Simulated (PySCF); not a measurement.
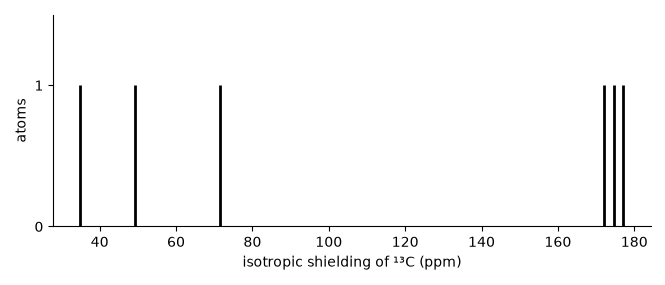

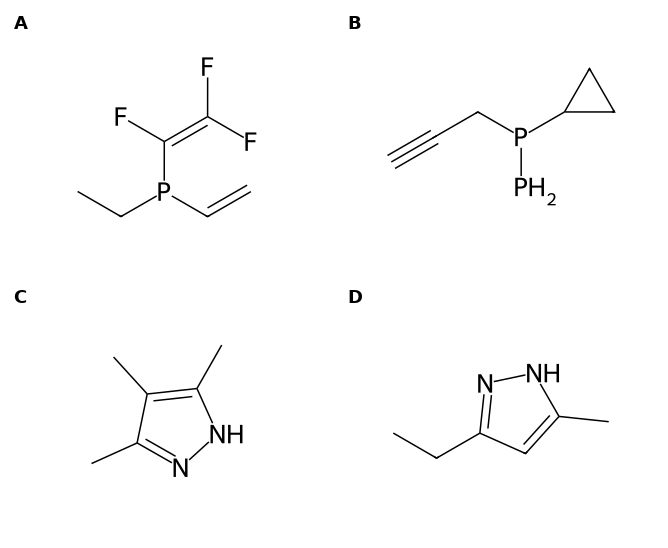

The sticks are computed shieldings of one of the molecules, for one fixed geometry (GFN2-xTB) with near-equal lines merged to their mean. Low shielding means a high chemical shift. Method: GIAO PBE0/pcSseg-1 NMR shielding, non-relativistic, gas phase (PySCF 2.14.0).

Match the spectrum to a structure.

Answer. C, `Cc1n[nH]c(C)c1C`. Its 6 C atoms give lines at 34.9, 49.2, 71.5, 172.1, 174.7, 177.2 ppm.

The geometry is semi-empirical. Around P such bond lengths and angles can be off by a tenth of an ångström or more and by several degrees, and values that hang on the shape move with them.

Timing: 4 timed runs behind this (PBE0/pcSseg-1 NMR shielding; inputs of 18 atoms) needed 63 s to 1.7 min of wall time each, on one thread (processor not recorded).
